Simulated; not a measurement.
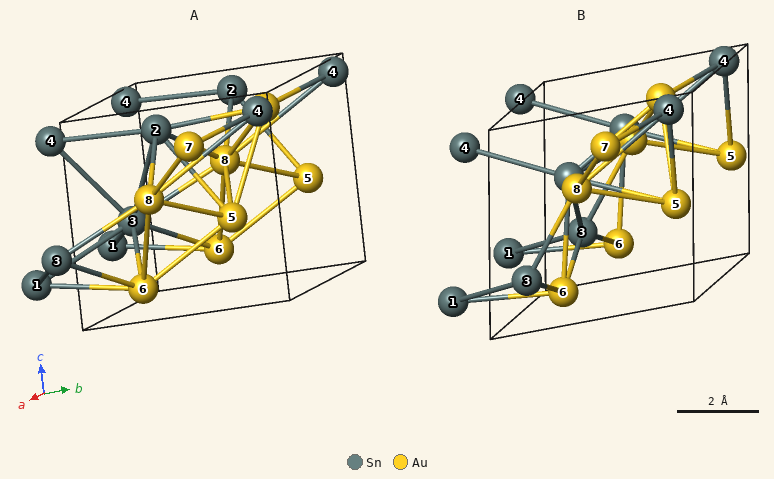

Two geometries of an amorphous cell of composition SnAu (coarse preliminary run), drawn at one scale. One is the start of a relaxation, the other its converged end. The picture is a ball-and-stick view of the cell of the calculation, repeated 2 × 1 × 1 with one cell outlined, seen slightly off an axis.

Level of theory: DFT PBEsol, scalar-relativistic, plane waves, PAW. (plane-wave cutoff 420 eV; k-point mesh 4 × 4 × 4; occupations gaussian; smearing width 0.1 eV; no spin polarisation; cell and atoms relaxed; force threshold 0.04 eV/Å; at most 25 steps)

Which geometry has the lower energy?

Structure B is the relaxed one. Case: atoms packed at random at 1.00 times the crystal's volume, relaxed further on a centred mesh. Over 15 accepted moves (17 points after the start) the energy falls by 84.2 meV per atom. The largest force component goes from 0.42 to 0.016 eV/Å. Pressure: 0.45 GPa at the start and 0.09 GPa at the end. The line search rejected the trial step at point 14 of the run. The SCF was repeated once at an unchanged geometry on a basis and grid sized afresh for the cell, which shifted the energy by 1.8 meV per atom at most. The largest move relative to the cell is that of Sn2, 1.14 Å along [2 −1 −3]. By element the largest moves are Sn 1.14 Å, Au 1.12 Å. Cell: a 5.101 → 5.297 Å (+3.8 %), b 6.458 → 6.934 Å (+7.4 %), c 5.822 → 5.866 Å (+0.8 %), α 73.4° → 65.1°, β 74.6° → 76.9°, γ 77.6° → 66.3°. Volume +2.0 %. Some distances before and after: Sn3–Au7 4.538 → 2.852 Å, Au6–Au7 4.588 → 2.955 Å, Sn2–Au6 3.225 → 4.846 Å, Au6–Au8 3.109 → 4.416 Å. Bond angles that change, for instance: Au6–Sn3–Au8 63.0° → 105.0°, Sn1–Au7–Sn2 115.1° → 155.8°, Sn3–Au6–Au8 117.7° → 80.9°.

Limits of the set-up: the periodic images lie only 5.1 Å apart, so the values are limited by the cell's size.

Cost: the PBEsol cell relaxation behind this (8 atoms in its input) took 14 min (wall time) on 2 threads of Intel Xeon at 2.5 GHz (Skylake/Cascade Lake), with a peak memory of 0.75 GiB. Launch command: `dft run input.yaml --threads 2 --pin off --max-ram 5120MiB --backend cpu --events-out ev --progress --plain --runs-dir out`. The host was shared, and the program was a development build.
